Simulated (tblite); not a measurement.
Geometry relaxation, with input and output: C2H5Si (charge +1)

The run: geometry relaxation of C2H5Si, charge +1. Method and program: GFN2-xTB geometry optimisation, gas phase (tblite 0.8.0).

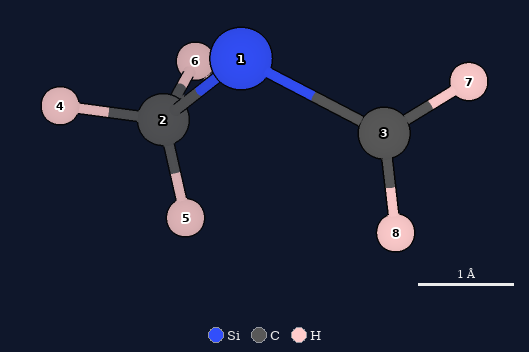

Fig. 1: The structure as given in the input (ball-and-stick view, seen at a tilt; atoms are numbered from 1 in the order of the input).

The input
```
{"job": {"kind": "relax", "xc": "GFN2-xTB", "basis": "xTB"}, "charge": 1, "multiplicity": 1}
Si    -0.572700     0.413400     0.571500
C     -1.513700    -0.763400     1.599200
C     -1.362100     1.901300    -0.130000
H     -1.142200    -1.784200     1.440100
H     -2.592500    -0.723000     1.471500
H     -1.312200    -0.524200     2.672600
H     -1.161700     2.767900     0.526500
H     -2.460100     1.814000    -0.204300
```

The first line tells a small driver script what to run in tblite; the rest is the geometry in Å.

Run on 1 CPU thread, shared host.

Launch command:
```bash
OMP_NUM_THREADS=1 python <driver script> task.json out
```

Log
```
step      E/eV     max force
  0    -217.00981    4.180
  1    -217.33638    1.666
  2    -217.49792    1.733
  3    -217.74524    1.908
  4    -218.00401    1.251
  5    -218.09164    1.139
  6    -218.16610    1.079
  7    -218.38263    1.700
  8    -218.45297    1.277
  9    -218.52797    0.917
 10    -218.60421    1.081
 11    -218.67606    1.138
 12    -218.74236    0.920
 13    -218.79224    0.789
 14    -218.87261    1.417
 15    -218.96197    1.298
 16    -219.08377    1.011
 17    -219.11123    0.385
 18    -219.12003    0.245
 19    -219.12436    0.227
 20    -219.12964    0.185
 21    -219.13231    0.183
 22    -219.13374    0.101
 23    -219.13465    0.090
 24    -219.13623    0.123
 25    -219.13735    0.125
 26    -219.13895    0.117
 27    -219.14012    0.114
 28    -219.14131    0.109
 29    -219.14228    0.096
 30    -219.14283    0.050
 31    -219.14299    0.029
 32    -219.14305    0.023
 33    -219.14309    0.027
 34    -219.14316    0.031
 35    -219.14322    0.021
 36    -219.14326    0.017
 37    -219.14328    0.016
 38    -219.14330    0.018
 39    -219.14333    0.021
 40    -219.14336    0.015
 41    -219.14337    0.007
```

Trajectory as extended XYZ (Å, eV, eV/Å), 13 of the 42 frames kept, from step=0 to step=41
```
8
Properties=species:S:1:pos:R:3:forces:R:3 step=0 energy=-217.00981
Si   -0.5727    0.4134    0.5715   -2.3360   3.0270  -1.6900
C    -1.5137   -0.7634    1.5992    0.9030  -1.9500   1.8090
C    -1.3621    1.9013   -0.1300    0.6180  -0.6100   2.3270
H    -1.1422   -1.7842    1.4401   -0.4100  -0.2110   0.2310
H    -2.5925   -0.7230    1.4715    0.1830   0.1750  -0.3680
H    -1.3122   -0.5242    2.6726   -0.1400  -0.2100  -0.5230
H    -1.1617    2.7679    0.5265    0.4340   0.0760  -1.0970
H    -2.4601    1.8140   -0.2043    0.7500  -0.2970  -0.6900
8
Properties=species:S:1:pos:R:3:forces:R:3 step=3 energy=-217.74524
Si   -0.7333    0.4699    0.5437   -0.2710  -1.3120   0.8380
C    -1.4642   -0.8392    1.6548   -0.2230   0.0730  -0.5810
C    -1.3877    1.9451   -0.0174   -0.1460   0.2610  -0.2220
H    -1.1562   -1.8461    1.4563    0.1420  -0.6790   0.1590
H    -2.5465   -0.7177    1.4494    0.4240  -0.2970   0.1060
H    -1.3105   -0.5370    2.6767    0.2120  -0.1500   0.5190
H    -1.1148    2.8258    0.4535    0.6310   1.8010  -0.0090
H    -2.4040    1.8011   -0.2699   -0.7700   0.3040  -0.8100
8
Properties=species:S:1:pos:R:3:forces:R:3 step=7 energy=-218.38263
Si   -0.9119    0.4656    0.6430   -0.4610   1.2760  -0.3050
C    -1.4478   -0.9636    1.6811    0.2790  -0.0550   0.5180
C    -1.5006    2.0644    0.1739    0.0870   0.3590  -0.2520
H    -1.1318   -2.0071    1.5252    0.1340   0.4490  -0.1210
H    -2.5137   -0.8576    1.4928   -0.4070  -0.4880   0.2740
H    -1.2567   -0.6493    2.7276   -0.0820  -0.4190  -0.2730
H    -0.9781    3.0786    0.2315   -0.5680  -1.5730  -0.3060
H    -2.3766    1.9709   -0.5281    1.0180   0.4510   0.4660
8
Properties=species:S:1:pos:R:3:forces:R:3 step=10 energy=-218.60421
Si   -0.9376    0.5310    0.6762   -0.7670  -0.6510   0.3960
C    -1.4570   -0.9677    1.6946   -0.1270   0.2770  -0.2600
C    -1.5159    2.0914    0.1697   -0.2080   0.3130  -0.3420
H    -1.0969   -1.9867    1.5250    0.2590   0.2350  -0.3740
H    -2.5539   -0.9628    1.5526    0.3110  -0.1520   0.1670
H    -1.2439   -0.7217    2.7304   -0.0190  -0.0090   0.3620
H    -0.9870    3.0307    0.1623    0.3610   0.0460   0.0530
H    -2.3252    2.0877   -0.5637    0.1880  -0.0600  -0.0030
8
Properties=species:S:1:pos:R:3:forces:R:3 step=14 energy=-218.87261
Si   -1.3296    0.5987    0.8030    0.2260   1.0080  -0.2000
C    -1.4631   -0.9866    1.7380   -0.0600  -0.5620   0.5820
C    -1.5765    2.2248    0.1631    0.4860  -1.0400   0.5240
H    -0.9682   -1.9300    1.4250    0.1130   0.6640  -0.2660
H    -2.5333   -1.1918    1.6857   -0.3710  -0.2810   0.1490
H    -1.2233   -0.8610    2.8139    0.0180   0.1010  -0.3430
H    -0.8429    2.9945    0.0200    0.6570   0.1620   0.4830
H    -2.1804    2.2533   -0.7016   -1.0690  -0.0510  -0.9280
8
Properties=species:S:1:pos:R:3:forces:R:3 step=17 energy=-219.11123
Si   -1.4239    0.6407    0.8714   -0.0520   0.1040  -0.0980
C    -1.5133   -0.9746    1.7692   -0.0100  -0.2180   0.2030
C    -1.5403    2.1811    0.0702    0.1880   0.0470  -0.1520
H    -0.8803   -1.7556    1.2993   -0.2470   0.2470   0.1610
H    -2.5664   -1.3004    1.7692    0.1770  -0.1470  -0.0480
H    -1.2225   -0.8741    2.8286    0.0660  -0.0170  -0.1800
H    -0.7295    2.9117    0.0971   -0.2030  -0.1300   0.0230
H    -2.2412    2.2731   -0.7580    0.0820   0.1140   0.0920
8
Properties=species:S:1:pos:R:3:forces:R:3 step=20 energy=-219.12964
Si   -1.4732    0.6575    0.8897   -0.0880  -0.1200  -0.0210
C    -1.5304   -0.9746    1.7853   -0.0270   0.1610  -0.0680
C    -1.5261    2.1741    0.0385    0.0310  -0.1800   0.0280
H    -0.8735   -1.6973    1.2823   -0.0650  -0.0620   0.0320
H    -2.5582   -1.3607    1.7940    0.0560  -0.0610  -0.0560
H    -1.2108   -0.8922    2.8287    0.0730   0.0640   0.0710
H    -0.7132    2.8829    0.0998    0.0460   0.1190   0.0210
H    -2.2319    2.3121   -0.7712   -0.0260   0.0790  -0.0070
8
Properties=species:S:1:pos:R:3:forces:R:3 step=24 energy=-219.13623
Si   -1.4893    0.6477    0.8822    0.0140   0.0140  -0.0150
C    -1.5318   -0.9672    1.7888   -0.0240  -0.1190   0.0070
C    -1.5128    2.1592    0.0282    0.0090   0.0540  -0.1100
H    -0.8844   -1.6991    1.2867    0.0310  -0.0300   0.0290
H    -2.5515   -1.3741    1.7870    0.0050  -0.0030   0.0540
H    -1.2004   -0.8777    2.8316   -0.0180   0.0450  -0.0370
H    -0.7144    2.8882    0.1089   -0.0270  -0.0120   0.0380
H    -2.2328    2.3248   -0.7663    0.0110   0.0500   0.0340
8
Properties=species:S:1:pos:R:3:forces:R:3 step=27 energy=-219.14012
Si   -1.4896    0.6395    0.8700   -0.0250  -0.0120  -0.0100
C    -1.5341   -0.9753    1.7895   -0.0020   0.0340  -0.0720
C    -1.4956    2.1461    0.0039   -0.0060  -0.0170  -0.0220
H    -0.8864   -1.7128    1.2955    0.0340  -0.0090   0.0540
H    -2.5542   -1.3847    1.7903    0.0570   0.0360   0.0920
H    -1.1951   -0.8518    2.8283   -0.0670  -0.0440  -0.0780
H    -0.7217    2.8938    0.1267    0.0050  -0.0080   0.0250
H    -2.2407    2.3471   -0.7571    0.0050   0.0220   0.0100
8
Properties=species:S:1:pos:R:3:forces:R:3 step=31 energy=-219.14299
Si   -1.5033    0.6352    0.8592   -0.0050  -0.0130  -0.0260
C    -1.5353   -0.9766    1.7812    0.0090   0.0060   0.0040
C    -1.4809    2.1335   -0.0203   -0.0060  -0.0010   0.0170
H    -0.8791   -1.7175    1.3048    0.0030   0.0040   0.0070
H    -2.5498   -1.3931    1.8099   -0.0090   0.0080  -0.0060
H    -1.2007   -0.8400    2.8173    0.0090  -0.0070   0.0110
H    -0.7236    2.8898    0.1452    0.0110  -0.0070   0.0100
H    -2.2447    2.3705   -0.7502   -0.0110   0.0100  -0.0170
8
Properties=species:S:1:pos:R:3:forces:R:3 step=34 energy=-219.14316
Si   -1.5019    0.6333    0.8560    0.0100  -0.0050  -0.0040
C    -1.5336   -0.9763    1.7813   -0.0130  -0.0080   0.0090
C    -1.4844    2.1360   -0.0157   -0.0210   0.0170  -0.0150
H    -0.8789   -1.7196    1.3065    0.0020   0.0030   0.0020
H    -2.5504   -1.3887    1.8080    0.0050   0.0000  -0.0020
H    -1.2005   -0.8420    2.8184    0.0060   0.0060  -0.0030
H    -0.7229    2.8899    0.1446   -0.0030  -0.0200   0.0070
H    -2.2448    2.3691   -0.7521    0.0140   0.0070   0.0060
8
Properties=species:S:1:pos:R:3:forces:R:3 step=38 energy=-219.14330
Si   -1.5035    0.6310    0.8512   -0.0040   0.0020   0.0060
C    -1.5342   -0.9765    1.7818    0.0080   0.0030  -0.0060
C    -1.4862    2.1356   -0.0182   -0.0010  -0.0090   0.0160
H    -0.8776   -1.7192    1.3088   -0.0030  -0.0040  -0.0030
H    -2.5501   -1.3904    1.8100    0.0010  -0.0010  -0.0010
H    -1.1990   -0.8401    2.8180   -0.0020   0.0130  -0.0030
H    -0.7223    2.8852    0.1488    0.0040  -0.0050   0.0000
H    -2.2443    2.3762   -0.7532   -0.0030   0.0020  -0.0090
8
Properties=species:S:1:pos:R:3:forces:R:3 step=41 energy=-219.14337
Si   -1.5060    0.6305    0.8510   -0.0010  -0.0030  -0.0020
C    -1.5334   -0.9765    1.7816   -0.0030   0.0010  -0.0020
C    -1.4895    2.1361   -0.0161    0.0000   0.0010   0.0060
H    -0.8772   -1.7193    1.3082    0.0010   0.0010   0.0030
H    -2.5489   -1.3911    1.8102   -0.0020  -0.0040   0.0020
H    -1.1987   -0.8372    2.8176    0.0020   0.0030  -0.0040
H    -0.7208    2.8807    0.1502    0.0050   0.0050  -0.0010
H    -2.2428    2.3786   -0.7556   -0.0020  -0.0030  -0.0010
```

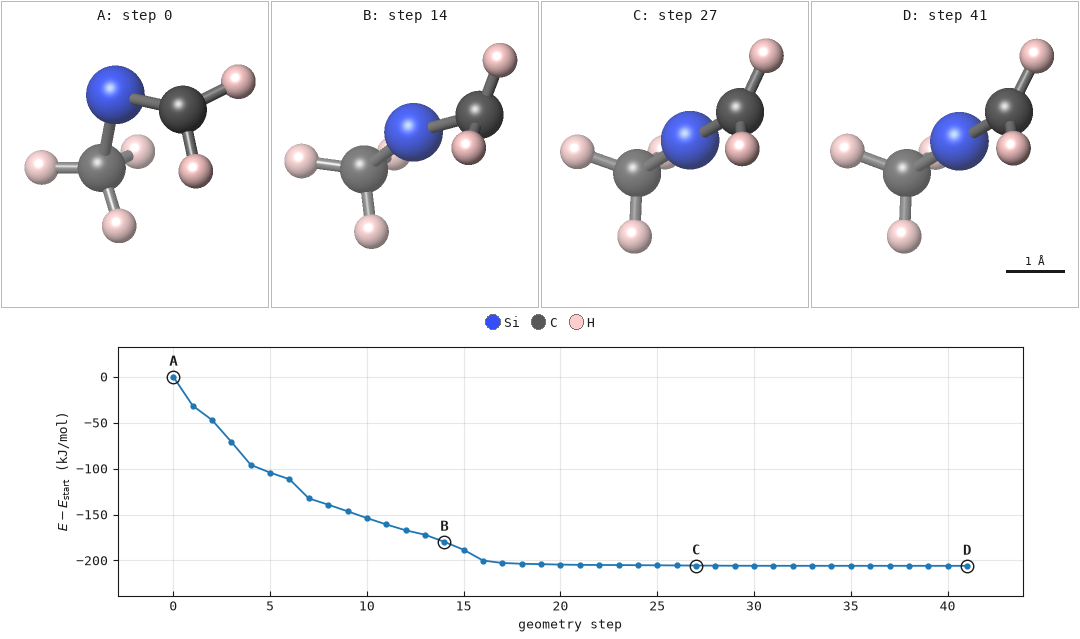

Fig. 2: Frames of the relaxation (ball-and-stick view, seen at a tilt) above the curves, on which the letters mark them (steps are counted from 0).

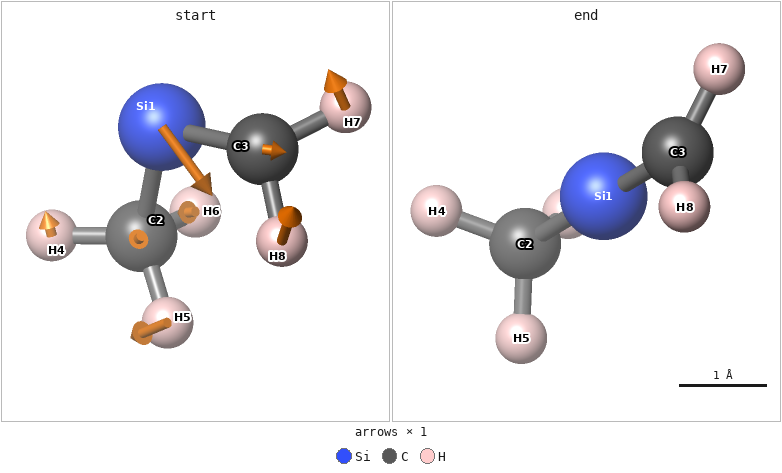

Fig. 3: Before (left) and after (right) the relaxation, at one scale (ball-and-stick view, seen at a tilt). The orange arrows give the displacements, at true length. The atom that moves furthest after the best rigid fit is Si1 (1.00 Å). By element the largest moves are Si 1.00 Å, H 0.83 Å, C 0.28 Å. Among the contacts that change: Si1–C3 1.825 → 1.738 Å, Si1–C2 1.824 → 1.857 Å, C3–H7 1.106 → 1.083 Å, C3–H8 1.104 → 1.083 Å. Among the angles that change: C2–Si1–C3 121.3° → 179.7°, Si1–C3–H7 109.4° → 121.7°, H7–C3–H8 106.4° → 116.4°. Over 41 geometry steps the energy falls by 205.9 kJ/mol. Largest force component: 3 eV/Å at the start, 0.006 eV/Å at the end. (Atoms are counted from 1 in the order of the input.)

Results in brief

```csv
quantity,value
outcome,converged
total energy,−219.1434 eV
peak memory,0.53 GiB
```

Timing: a run of the GFN2-xTB geometry optimisation behind this (8 atoms in its input) took 0.11 s of wall time on one thread of Arm Neoverse V1. The machine was shared with other jobs, which can slow a run.
